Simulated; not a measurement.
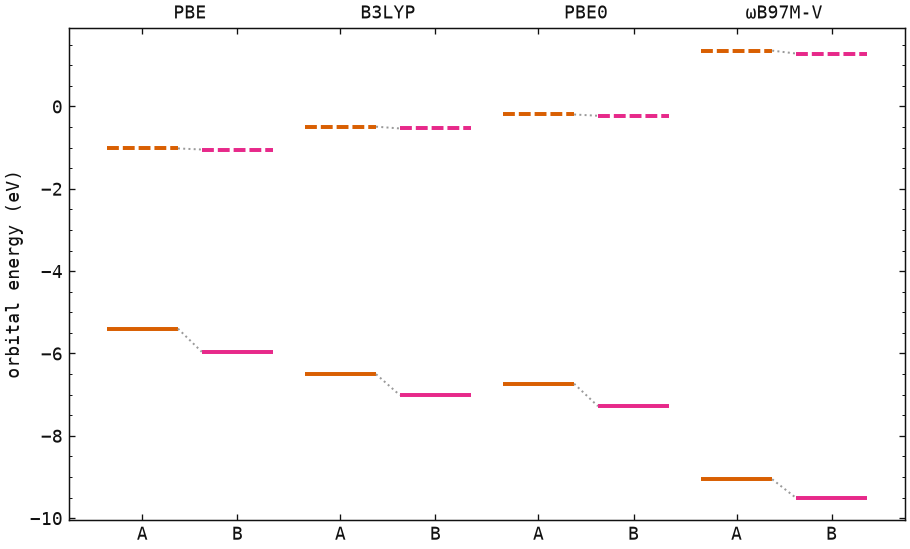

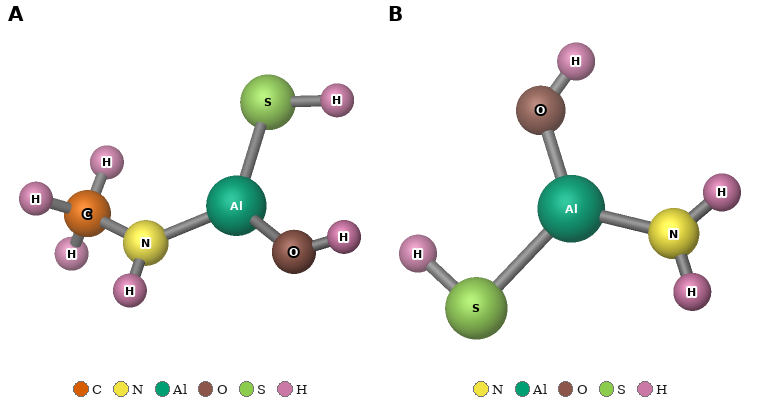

One change: A, CH₆AlNOS (SMILES C[NH][Al]([OH])[SH]), becomes B, AlNH₄SO (SMILES [NH2][Al]([OH])[SH]). CH₃ on N is replaced by H. HOMO (solid) and LUMO (dashed) computed in def2-TZVPP at PBE0-D4/def2-TZVP geometries, both minima by their frequencies, gas phase. Empty levels above zero depend strongly on the basis.

What does the change do to HOMO and LUMO?

Answer. PBE: the HOMO falls by 0.56 eV, the LUMO falls by 0.03 eV, and the separation goes from 4.38 to 4.91 eV. B3LYP: the HOMO falls by 0.51 eV, the LUMO falls by 0.04 eV, and the separation goes from 6.01 to 6.48 eV. PBE0: the HOMO falls by 0.55 eV, the LUMO falls by 0.03 eV, and the separation goes from 6.54 to 7.05 eV. ωB97M-V: the HOMO falls by 0.45 eV, the LUMO falls by 0.07 eV, and the separation goes from 10.41 to 10.79 eV.

Do the functionals agree on the effect?

Answer. They agree on the direction for both levels; the HOMO shift lies between −0.56 and −0.45 eV and the LUMO shift between −0.07 and −0.03 eV, while the separations themselves differ by up to 6.0 eV between functionals.

Note: one conformer of each flexible molecule.
